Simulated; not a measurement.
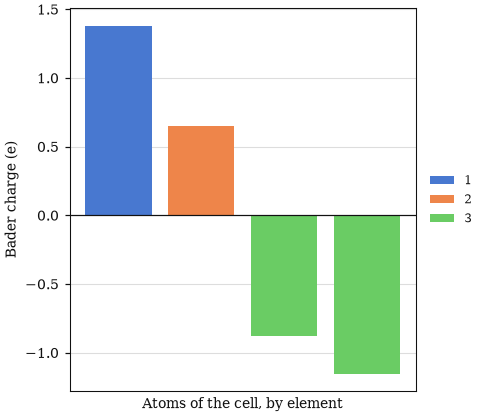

Bader charges of the atoms (positive: electrons lost).

Structure: NdSiOs2 (defect cell), 4 atoms in the cell; a = 4.17 Å, b = 4.12 Å, c = 5.81 Å, α = 69.30°, β = 68.01°, γ = 88.68°.

Computed with an electronic-structure code: DFT with PBE, PAW plane waves, Ueff = 5.12 eV on Nd f, no spin polarisation, 5×5×4 k mesh.

Which number is which element?

Answer. 1 is Nd; 2 is Si; 3 is Os. The Bader charges are Nd +1.38 e, Si +0.65 e and Os from −1.15 to −0.88 e.

The open f shell carries no moment in this run, so this isn't likely the ground state. This magnetic state lies 832 meV an atom above the lowest one found. The atoms aren't at rest in this cell (largest force 4.0 eV/Å), so the relaxed material can differ. Spin-orbit coupling is left out, which matters for Os and Nd.

The run behind this (4 atoms in its input) took 2.1 min of wall time on one thread (processor not recorded). The program was a development build.
